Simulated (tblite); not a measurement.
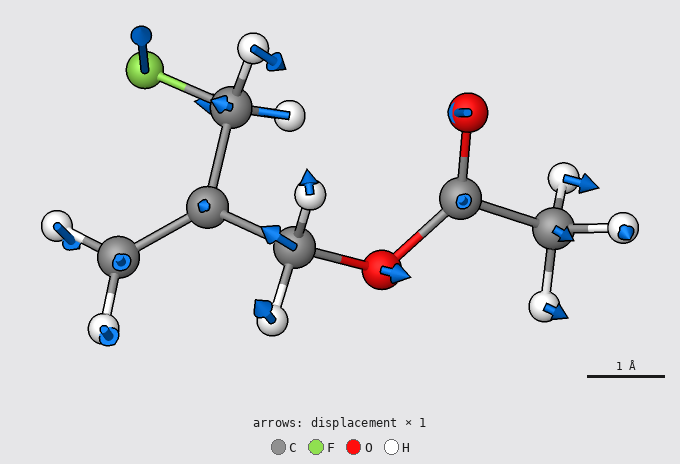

This is a relaxation of C₆H₉FO₂ (charge −1, multiplicity 2). The starting structure is drawn; blue arrows show the displacements, at their true length. The two geometries are superimposed by the best rigid fit.

A ball-and-stick model, seen at a tilt.

Computed with GFN2-xTB geometry optimisation, gas phase (tblite). 

What happened in the run?

Answer. The atom that moves furthest after the best rigid fit is the F atom (1.45 Å). Largest moves by element: F 1.45 Å, H 1.28 Å, O 0.77 Å, C 0.62 Å. Some distances before and after: C–O 1.430 → 2.295 Å, C–C 1.527 → 1.385 Å, C–O 1.389 → 1.248 Å, C–C 1.506 → 1.568 Å. Bonds break, among them: C–O (1.43 → 2.29 Å). Among the angles between lasting bonds that change: H–C–H 106.5° → 117.9°, C–C–H 109.7° → 120.7°, C–C–H 110.9° → 120.8°. Groups turn about C–C by about 80°, C–C by about 30°. Over 170 geometry steps the energy falls by 98.5 kJ/mol. The run took 1.3 s on 1 thread of Arm Neoverse V1, with other jobs on the host.
